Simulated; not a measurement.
WH₄OClF₃: several calculations on one system

Part 1: Relaxation

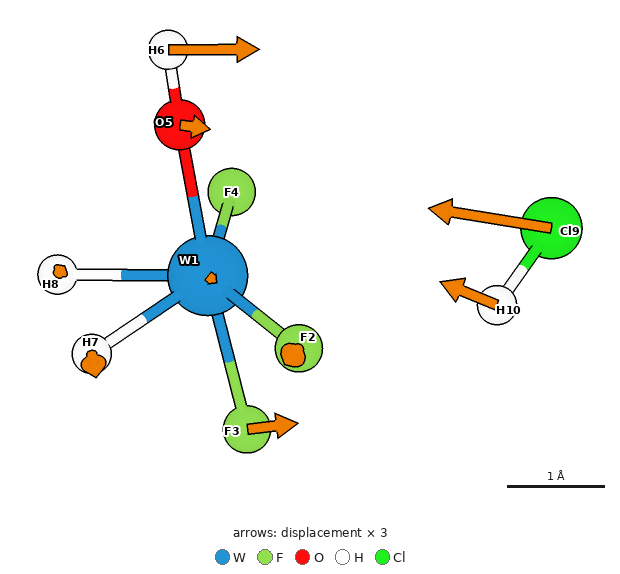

This is a relaxation of WH$_{4}$OClF$_{3}$. The starting structure is drawn; orange arrows show the displacements, magnified 3 times. The two geometries are superimposed by the best rigid fit.

A ball-and-stick model, seen at a tilt.

The run was meant to prepare an end point of a later path (reaction) calculation, from a guessed geometry; whether the relaxed structure still is that end point isn't judged here.

These are results of an electronic-structure code, RKS B3LYP-D4/def2-SVP, not measurements.

Input
```yaml
crystal:
  periodic: [false, false, false]
  atoms:
    - { symbol: W, position_ang: [0.038617, 0.019505, -0.083453] }
    - { symbol: F, position_ang: [0.643334, -0.563207, 1.608715] }
    - { symbol: F, position_ang: [1.80767, -0.180513, -0.610545] }
    - { symbol: F, position_ang: [-0.015448, 1.538948, -1.232886] }
    - { symbol: O, position_ang: [-1.660941, 0.257734, 0.540452] }
    - { symbol: H, position_ang: [-2.529139, 0.335001, 0.951866] }
    - { symbol: H, position_ang: [-0.149334, -1.650548, -0.15382] }
    - { symbol: H, position_ang: [-0.507754, -0.622818, -1.538053] }
    - { symbol: Cl, position_ang: [1.278802, 2.453057, 2.238399] }
    - { symbol: H, position_ang: [1.369094, 1.16884, 2.590824] }
basis:
  gaussian: { orbitals: def2-SVP }
hamiltonian:
  xc: b3lyp
  dispersion: d4
relax:
  f_tol: 0.03
  max_steps: 50
```

Command:
```bash
dft run input.yaml --threads 4 --pin off --max-ram 5120MiB --backend cpu --events-out ev --progress --plain --runs-dir out
```

**What happened in the run?**

Over 11 geometry steps the energy falls by 10.3 kJ/mol. The largest force component goes from 1.1 to 0.024 eV/Å. Cl9 moves most after the best rigid fit: 0.44 Å. By element the largest moves are Cl 0.44 Å, H 0.32 Å, F 0.18 Å, O 0.11 Å, W 0.04 Å. Near-neighbour distances that change, for instance: W1–Cl9 3.585 → 3.143 Å, W1–H10 3.200 → 2.982 Å, W1–F2 1.889 → 1.952 Å, Cl9–H10 1.335 → 1.301 Å. Among the angles between lasting bonds that change: F3–W1–O5 176.2° → 169.4°, W1–O5–H6 174.1° → 167.4°, F3–W1–H8 91.3° → 97.8°.

Part 2: Relaxation

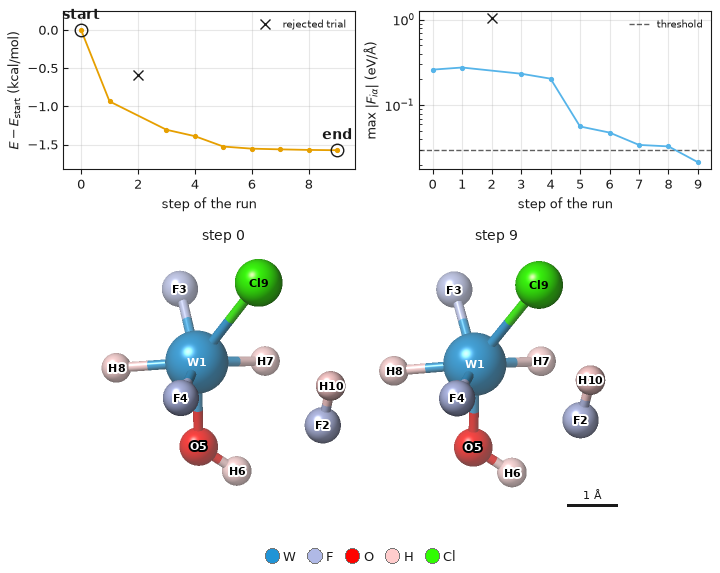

First and last geometry of a relaxation of WH4OClF3, with the history of the run. The picture is a ball-and-stick view, seen at a tilt.

The run was meant to prepare an end point of a later path (reaction) calculation, from a guessed geometry; whether the relaxed structure still is that end point isn't judged here.

These are results of RKS B3LYP-D4/def2-SVP, not measurements. (no spin polarisation; force threshold 0.03 eV/Å; at most 50 steps)

Q: Did the run converge, and what did it change?

A: It converged. F2 moves most after the best rigid fit: 0.34 Å. By element the largest moves are F 0.34 Å, H 0.30 Å, Cl 0.16 Å, W 0.11 Å, O 0.06 Å. Some distances before and after: W1–F2 3.046 → 2.608 Å, W1–H10 3.135 → 2.746 Å, W1–Cl9 2.384 → 2.406 Å, F2–H10 0.929 → 0.946 Å. Among the angles between lasting bonds that change: F3–W1–F4 143.5° → 138.6°, F4–W1–H7 131.7° → 135.9°, W1–O5–H6 128.1° → 124.9°. Over 8 accepted moves (9 points after the start) the energy falls by 1.57 kcal/mol. Largest force component: 0.26 eV/Å at the start, 0.022 eV/Å at the end. The line search rejected the trial step at point 2 of the run, counted from 0. The run took 24 s on 4 threads of AMD EPYC 7R43 64-Core Processor (Zen 3), on a shared host, peak memory 0.33 GiB.

```tsv
step	E − E(0), kcal/mol	largest force component, eV/Å	note
0	0.00	0.2605	
1	-0.93	0.2759	
2	-0.59	1.0444	rejected
3	-1.31	0.2336	
4	-1.39	0.2045	
5	-1.53	0.0566	
6	-1.55	0.0480	
7	-1.56	0.0345	
8	-1.57	0.0331	
9	-1.57	0.0216
```

Limits of the set-up: the start holds two separate molecules, 2.6 Å apart at their closest, whose relative position is a soft coordinate.

Part 3: Path

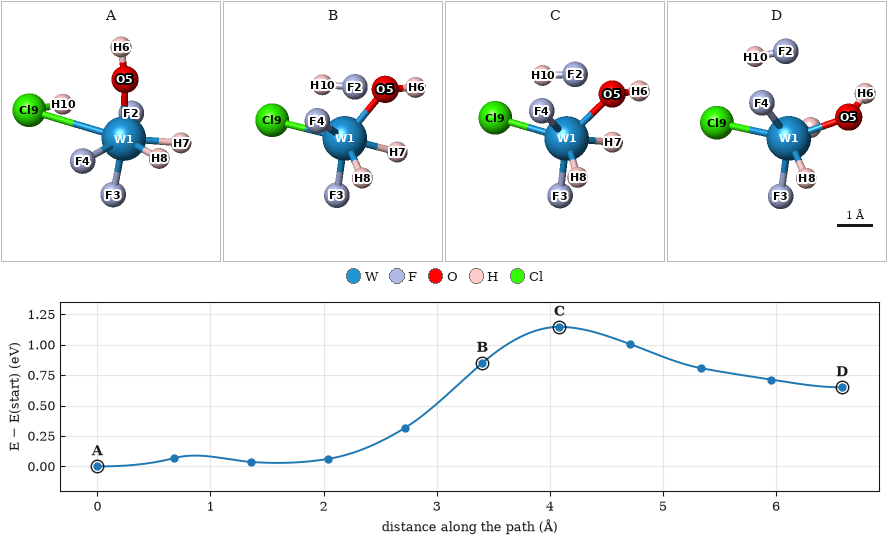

NEB run on WH$_{4}$OClF$_{3}$. Images are numbered from 0 (start) to 10 (end). Frames A to D are images 0, 5, 6, 10. A ball-and-stick model, seen from a free direction.

Theory: RKS B3LYP-D4/def2-SVP. Run with 9 movable images; climbing image; force threshold 0.03 eV/Å; iteration limit 60; starting path through a guess of the saddle point.

**Read off the barrier and say what moves.**

The path has more than one stage, and so few images may leave a stage unresolved. Breaking: Cl9–H10 (1.30 → 2.28 at the top → 2.20 Å), W1–F2 (1.95 → 2.95 at the top → 2.61 Å). Forming: F2–H10 (2.03 → 0.94 at the top → 0.95 Å). The highest point, image 6, lies 1.15 eV above the start and 0.50 eV above the end; the end is at +0.65 eV relative to the start. The band converged in 48 iterations. The largest component of the band force went from 7.7 to 0.021 eV/Å. The climbing image converged on the top of the path. Its vibrational analysis gives one imaginary mode (200i cm⁻¹), as a transition state must have.

Cost: 15 min on 4 threads of AMD EPYC 7R43 64-Core Processor (Zen 3) (shared host), peak memory 0.36 GiB.
